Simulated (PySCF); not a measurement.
**Single-point calculation, with input and output: BSe**

- system: BSe, multiplicity 2
- method: UHF/sbkjc, TDHF (PySCF 2.14.0)

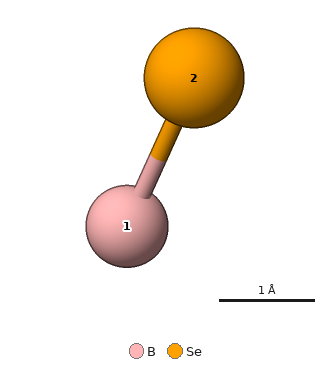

**Figure 1.** The input geometry (ball-and-stick view, seen at an oblique angle; atoms are numbered from 1 in the order of the input).

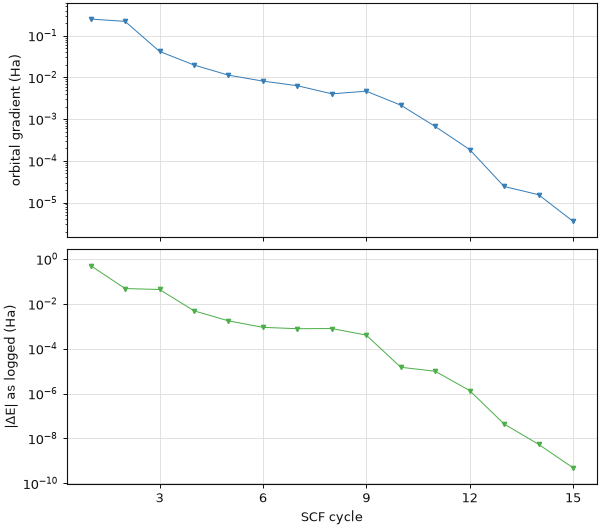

**Figure 2.** Convergence of the self-consistent field: orbital gradient and size of the energy change against the SCF cycle. The residual falls almost steadily, with no more than small rises.

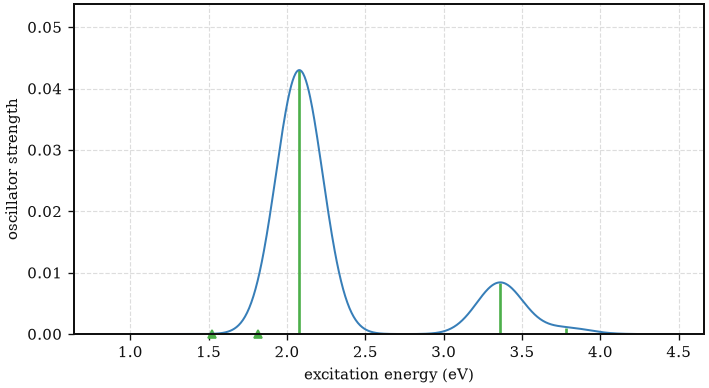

**Figure 3.** Computed excitations as sticks (degenerate states added up, dark ones marked on the axis), with a Gaussian envelope of 0.35 eV full width at half maximum, scaled to the tallest. Of the 8 states the lowest lies at 1.52 eV (f = 0.000); the strongest line is at 2.08 eV, or 597 nm (f = 0.043).

The input that produced these results follows, with the program's output.

Input file:
```python
from pyscf import gto, scf, tdscf

mol = gto.M(
    atom='B 0 0 0; Se 0 0 1.93',
    basis='sbkjc',
    ecp={'B': 'sbkjc', 'Se': 'sbkjc'},
    charge=0,
    spin=1,
    symmetry=True,
    verbose=4,
)
mf = scf.UHF(mol)
mf.kernel()
td = tdscf.TDHF(mf)
td.nstates = 8
td.kernel()
td.analyze(verbose=3)
mf.dip_moment()
print('orbital energies (hartree):', [e[max(0, n-3):n+3].round(4) for e, n in zip(mf.mo_energy, mol.nelec)])
```

Launch command:
```bash
OMP_NUM_THREADS=1 python input.py
```

Log:
```
PySCF version 2.14.0

[INPUT] verbose = 4
[INPUT] num. atoms = 2
[INPUT] num. electrons = 9
[INPUT] charge = 0
[INPUT] spin (= nelec alpha-beta = 2S) = 1
[INPUT] symmetry True subgroup None
[INPUT] Mole.unit = angstrom
[INPUT] Symbol           X                Y                Z      unit          X                Y                Z       unit  Magmom
[INPUT]  1 B      0.000000000000   0.000000000000   0.000000000000 AA    0.000000000000   0.000000000000   0.000000000000 Bohr   0.0
[INPUT]  2 Se     0.000000000000   0.000000000000   1.930000000000 AA    0.000000000000   0.000000000000   3.647171420411 Bohr   0.0

nuclear repulsion = 4.93533150080829
point group symmetry = Coov
symmetry origin: [0.         0.         3.17958534]
symmetry axis x: [1. 0. 0.]
symmetry axis y: [0. 1. 0.]
symmetry axis z: [0. 0. 1.]
num. orbitals of irrep A1 = 8
num. orbitals of irrep E1x = 4
num. orbitals of irrep E1y = 4
number of shells = 8
number of NR pGTOs = 36
number of NR cGTOs = 16
basis = sbkjc
ecp = {'B': 'sbkjc', 'Se': 'sbkjc'}

******** <class 'pyscf.scf.uhf_symm.SymAdaptedUHF'> ********
method = SymAdaptedUHF
initial guess = minao
damping factor = 0
level_shift factor = 0
DIIS = <class 'pyscf.scf.diis.CDIIS'>
diis_start_cycle = 1
diis_space = 8
diis_damp = 0
SCF conv_tol = 1e-09
SCF conv_tol_grad = None
SCF max_cycles = 50
direct_scf = True
direct_scf_tol = 1e-13
number electrons alpha = 5  beta = 4
Freeze 0 electrons in irreps []
    9 free electrons in irreps A1 E1x E1y
Set gradient conv threshold to 3.16228e-05
init E= -11.1327913513923
alpha HOMO (A1) = -0.110705287152362  LUMO (E1x) = 0.10415935214528
beta  HOMO (E1x) = -0.18815111001702  LUMO (A1) = -0.110705287152362

WARN: HOMO -0.110705287152362 >= LUMO -0.110705287152362

WARN: alpha-A1 HOMO -0.110705287152362 > system LUMO -0.110705287152362

WARN: beta-A1 LUMO -0.110705287152362 < system HOMO -0.110705287152362

cycle= 1 E= -11.6440497743494  delta_E= -0.511  |g|= 0.25  |ddm|= 1.82
alpha HOMO (E1x) = -0.357151953224597  LUMO (E1x) = -0.0486086602871781
beta  HOMO (E1x) = -0.343486221504006  LUMO (A1) = -0.125955626451766
  HOMO = -0.343486221504  LUMO = -0.125955626452  gap/eV = 5.91931
cycle= 2 E= -11.6922216489939  delta_E= -0.0482  |g|= 0.22  |ddm|= 0.976
alpha HOMO (E1x) = -0.382549715220121  LUMO (E1x) = 0.00893377350377
beta  HOMO (E1x) = -0.372210943013127  LUMO (A1) = -0.0640183735995045
  HOMO = -0.372210943013  LUMO = -0.0640183735995  gap/eV = 8.38635
cycle= 3 E= -11.7360391041801  delta_E= -0.0438  |g|= 0.0419  |ddm|= 0.295
alpha HOMO (E1x) = -0.369572532457974  LUMO (E1x) = 0.0280890748904832
beta  HOMO (E1x) = -0.361641314797294  LUMO (A1) = -0.030690626257233
  HOMO = -0.361641314797  LUMO = -0.0306906262572  gap/eV = 9.00563
cycle= 4 E= -11.7409451143358  delta_E= -0.00491  |g|= 0.0198  |ddm|= 0.186
alpha HOMO (E1x) = -0.368120208217183  LUMO (E1x) = 0.0210260873767352
beta  HOMO (E1x) = -0.363289101112155  LUMO (A1) = -0.0282843443198217
  HOMO = -0.363289101112  LUMO = -0.0282843443198  gap/eV = 9.11594
cycle= 5 E= -11.7426992996335  delta_E= -0.00175  |g|= 0.0113  |ddm|= 0.101
alpha HOMO (E1x) = -0.365170430213632  LUMO (E1x) = 0.0189013312426977
beta  HOMO (E1x) = -0.363457456477361  LUMO (A1) = -0.0257174758477914
  HOMO = -0.363457456477  LUMO = -0.0257174758478  gap/eV = 9.19037
cycle= 6 E= -11.7435954028086  delta_E= -0.000896  |g|= 0.00814  |ddm|= 0.0757
alpha HOMO (E1x) = -0.362383347612793  LUMO (E1x) = 0.0170762948132785
beta  HOMO (E1x) = -0.366452686313112  LUMO (A1) = -0.0217087259199491
  HOMO = -0.362383347613  LUMO = -0.0217087259199  gap/eV = 9.27023
cycle= 7 E= -11.7443761477295  delta_E= -0.000781  |g|= 0.00631  |ddm|= 0.0826
alpha HOMO (E1x) = -0.359024710318395  LUMO (E1x) = 0.0146982377387057
beta  HOMO (E1x) = -0.373200815636549  LUMO (A1) = -0.0183766294736909
  HOMO = -0.359024710318  LUMO = -0.0183766294737  gap/eV = 9.26951
cycle= 8 E= -11.7451714049213  delta_E= -0.000795  |g|= 0.00404  |ddm|= 0.107
alpha HOMO (E1x) = -0.356386491135122  LUMO (E1x) = 0.0130950486576201
beta  HOMO (E1x) = -0.382943534362113  LUMO (A1) = -0.0097271298972641
  HOMO = -0.356386491135  LUMO = -0.00972712989726  gap/eV = 9.43308
cycle= 9 E= -11.7455757743238  delta_E= -0.000404  |g|= 0.00467  |ddm|= 0.131
alpha HOMO (E1x) = -0.355764720900274  LUMO (E1x) = 0.0125413062942312
beta  HOMO (E1x) = -0.38275731051655  LUMO (A1) = -0.0103854549766198
  HOMO = -0.3557647209  LUMO = -0.0103854549766  gap/eV = 9.39825
cycle= 10 E= -11.7455906488322  delta_E= -1.49e-05  |g|= 0.00216  |ddm|= 0.00793
alpha HOMO (E1x) = -0.355197739549145  LUMO (E1x) = 0.0122660826930616
beta  HOMO (E1x) = -0.38327194062004  LUMO (A1) = -0.00964329898209226
  HOMO = -0.355197739549  LUMO = -0.00964329898209  gap/eV = 9.40302
cycle= 11 E= -11.7456005496233  delta_E= -9.9e-06  |g|= 0.000667  |ddm|= 0.0131
alpha HOMO (E1x) = -0.355138469355191  LUMO (E1x) = 0.0121533193405394
beta  HOMO (E1x) = -0.383867146285511  LUMO (A1) = -0.00953653160633627
  HOMO = -0.355138469355  LUMO = -0.00953653160634  gap/eV = 9.40431
cycle= 12 E= -11.745601913849  delta_E= -1.36e-06  |g|= 0.000186  |ddm|= 0.00741
alpha HOMO (E1x) = -0.355086900329867  LUMO (E1x) = 0.012130395900265
beta  HOMO (E1x) = -0.383777118444845  LUMO (A1) = -0.00945142869283921
  HOMO = -0.35508690033  LUMO = -0.00945142869284  gap/eV = 9.40522
cycle= 13 E= -11.7456019578081  delta_E= -4.4e-08  |g|= 2.43e-05  |ddm|= 0.000726
alpha HOMO (E1x) = -0.355086137925113  LUMO (E1x) = 0.0121265847656211
beta  HOMO (E1x) = -0.383826322907648  LUMO (A1) = -0.00942314094996688
  HOMO = -0.355086137925  LUMO = -0.00942314094997  gap/eV = 9.40597
cycle= 14 E= -11.7456019632664  delta_E= -5.46e-09  |g|= 1.54e-05  |ddm|= 0.000613
alpha HOMO (E1x) = -0.355084989350895  LUMO (E1x) = 0.0121240260845933
beta  HOMO (E1x) = -0.383811770277559  LUMO (A1) = -0.00942979506108277
  HOMO = -0.355084989351  LUMO = -0.00942979506108  gap/eV = 9.40576
cycle= 15 E= -11.7456019637556  delta_E= -4.89e-10  |g|= 3.55e-06  |ddm|= 0.000156
alpha HOMO (E1x) = -0.355085672221596  LUMO (E1x) = 0.0121248048803352
beta  HOMO (E1x) = -0.383810835691269  LUMO (A1) = -0.00942994686446963
  HOMO = -0.355085672222  LUMO = -0.00942994686447  gap/eV = 9.40577
Extra cycle  E= -11.7456019637685  delta_E= -1.29e-11  |g|= 2.69e-06  |ddm|= 1.02e-05
converged SCF energy = -11.7456019637685  <S^2> = 0.9546933  2S+1 = 2.1951704

******** <class 'pyscf.tdscf.uhf.TDHF'> for <class 'pyscf.scf.uhf_symm.SymAdaptedUHF'> ********
nstates = 8
deg_eia_thresh = 1.000e-03
wfnsym = None
conv_tol = 1e-05
eigh lindep = 1e-12
eigh level_shift = 0
eigh max_cycle = 100

Excitation energies (eV)
[1.5209804  1.5209804  1.81590834 2.07836903 3.359725   3.359725
 3.78102965 3.78102965]

** Excitation energies and oscillator strengths **
Excited State   1:  ???      1.52098 eV    815.16 nm  f=0.0000
Excited State   2:   A1      1.52098 eV    815.16 nm  f=0.0000
Excited State   3:  ???      1.81591 eV    682.77 nm  f=0.0000
Excited State   4:   A1      2.07837 eV    596.55 nm  f=0.0430
Excited State   5:  E1y      3.35973 eV    369.03 nm  f=0.0042
Excited State   6:  E1x      3.35973 eV    369.03 nm  f=0.0042
Excited State   7:  E1x      3.78103 eV    327.91 nm  f=0.0005
Excited State   8:  E1y      3.78103 eV    327.91 nm  f=0.0005
Dipole moment(X, Y, Z, Debye):  0.00000,  0.00000, -1.75485
orbital energies (hartree): [array([-0.4375, -0.3551, -0.3551,  0.0121,  0.0121,  0.1536]), array([-0.5154, -0.3838, -0.3838, -0.0094,  0.0789,  0.0789])]
```

Key numbers:

| quantity | value |
| --- | --- |
| outcome | converged |
| SCF energy | −11.745602 hartree |
| ⟨S²⟩ | 0.955 |
| dipole moment | 1.75 D |
| hardware | 1 CPU thread, shared host |
| wall time | 0.82 s |

Notes:

⟨S²⟩ is 0.95 against 0.75 for a pure state: the solution is spin-contaminated.

Hardware used: one thread of Intel Xeon Platinum 8375C. The machine was shared with other jobs.
